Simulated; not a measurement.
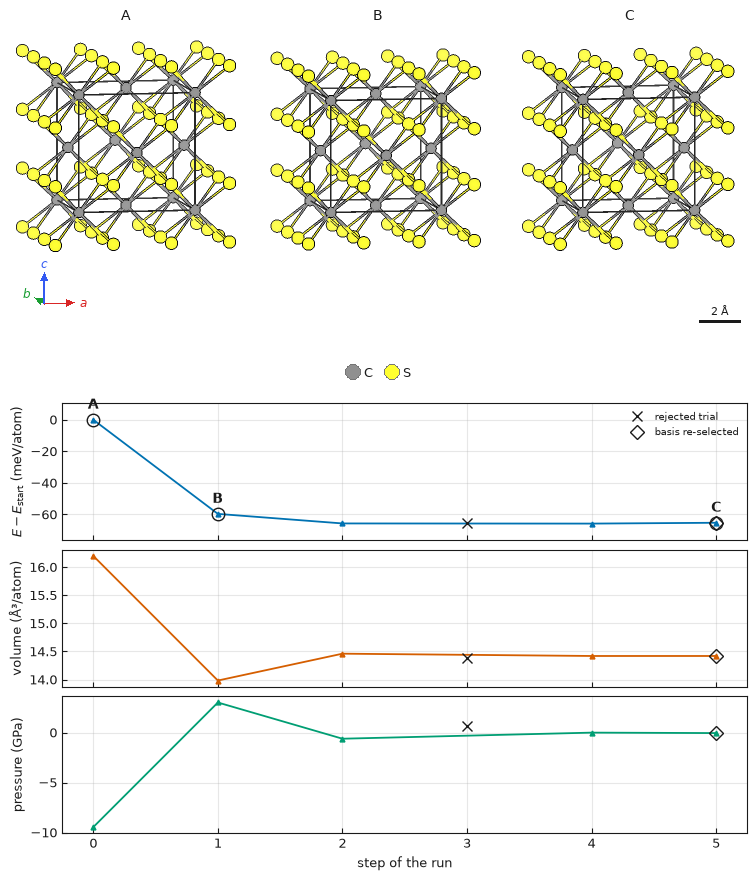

Frames of a relaxation of crystalline CS₂ (a generated structure, set up in Fm-3m) (coarse preliminary run), marked on the history of the run. Style: ball-and-stick. Shown: the conventional cell (4 times the calculation's cell), slightly off an axis. Lengths and directions refer to the drawn axes.

Method: DFT PBE+D3(BJ), scalar-relativistic, plane waves, PAW. Settings: plane-wave cutoff 420 eV; k-point mesh 6 × 6 × 6; occupations gaussian; smearing width 0.1 eV; no spin polarisation; cell and atoms relaxed; force threshold 0.04 eV/Å; at most 70 steps.

Q: What happens along the run?

A: The energy falls by 65.2 meV per atom in 3 accepted moves (5 points after the start). All forces vanish by symmetry, so only the cell relaxes. The pressure goes from −9.46 to −0.05 GPa. The line search rejected the trial step at point 3 of the run. The SCF was repeated once at an unchanged geometry on a basis and grid sized afresh for the cell, which shifted the energy by 0.5 meV per atom at most. The atoms keep their places relative to the cell (all moves are under 0.005 Å). The volume changes by −11.0 %, with a = b = c 5.793 → 5.573 Å (−3.8 %). Among the contacts that change: C–S 2.508 → 2.413 Å. The space group stays Fm-3m (No. 225). From step 0 to 1: volume −13.7 %, energy −59.6 meV per atom. From step 1 to 5: volume +3.1 %, energy −5.6 meV per atom.

```json
{"step": "0", "E − E(0), meV/atom": "0.00", "pressure, GPa": "-9.46", "volume, Å³/atom": "16.199", "note": ""}
{"step": "1", "E − E(0), meV/atom": "-59.63", "pressure, GPa": "3.01", "volume, Å³/atom": "13.984", "note": ""}
{"step": "2", "E − E(0), meV/atom": "-65.68", "pressure, GPa": "-0.61", "volume, Å³/atom": "14.461", "note": ""}
{"step": "3", "E − E(0), meV/atom": "-65.71", "pressure, GPa": "0.66", "volume, Å³/atom": "14.376", "note": "rejected"}
{"step": "4", "E − E(0), meV/atom": "-65.77", "pressure, GPa": "0.00", "volume, Å³/atom": "14.420", "note": ""}
{"step": "5", "E − E(0), meV/atom": "-65.25", "pressure, GPa": "-0.05", "volume, Å³/atom": "14.420", "note": "same geometry, new basis"}
```

Cost: the PBE+D3(BJ) cell relaxation behind this (3 atoms in its input) took 4.7 s (wall time) on one thread of Arm Neoverse V1, with a peak memory of 0.28 GiB. The command was `dft run input.yaml --threads 1 --pin off --max-ram 2560MiB --backend cpu --events-out ev --progress --plain --runs-dir out`. The host was shared, so the time is rough. The program was a development build.
